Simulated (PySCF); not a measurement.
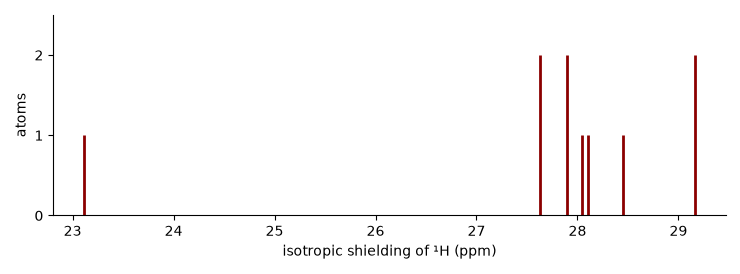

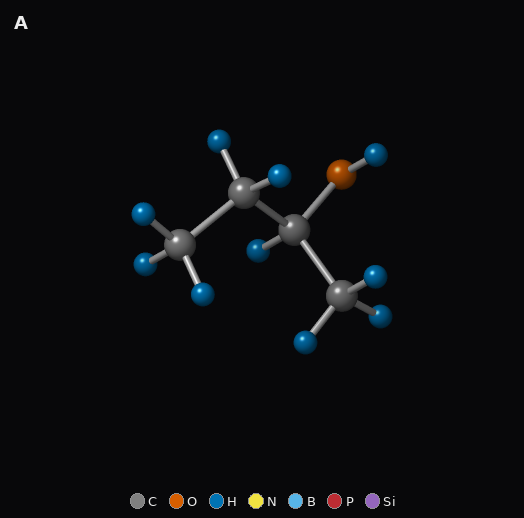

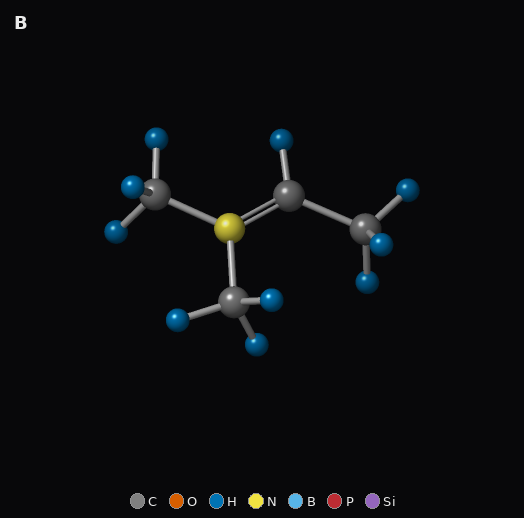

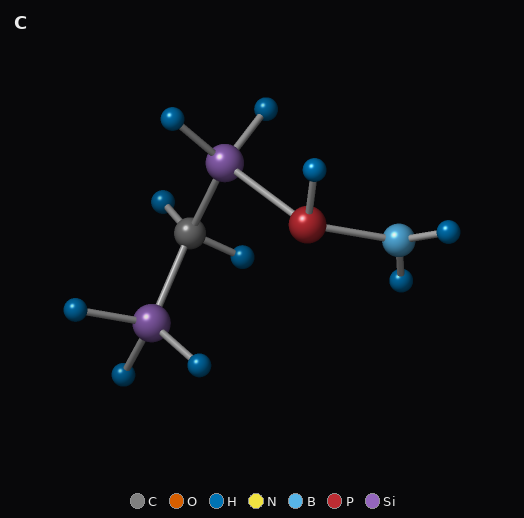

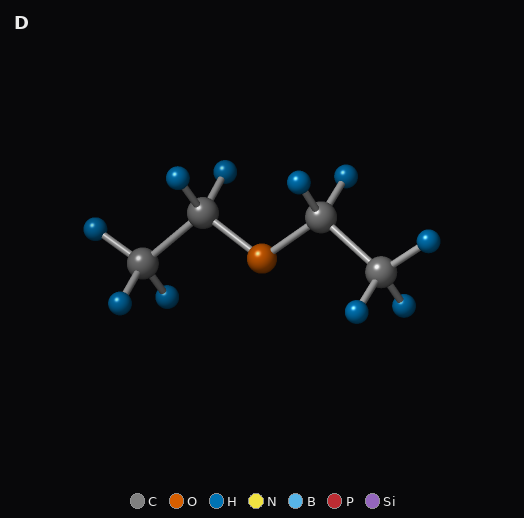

The sticks are computed shieldings of one of the molecules, for one fixed geometry (GFN2-xTB) with near-equal lines merged to their mean. Low shielding means a high chemical shift. Method: GIAO PBE0/pcSseg-1 NMR shielding, non-relativistic, gas phase (PySCF 2.14.0).

> Match the spectrum to a structure.

B, `CC=[N+](C)C`. Its 10 H atoms give lines at 23.11, 27.63 (2 atoms), 27.90 (2 atoms), 28.05, 28.11, 28.45, 29.16 (2 atoms) ppm.

Cost: 4 timed runs behind this (PBE0/pcSseg-1 NMR shielding; inputs of 15 atoms) took 11 to 20 s of wall time each, on one thread (processor not recorded).
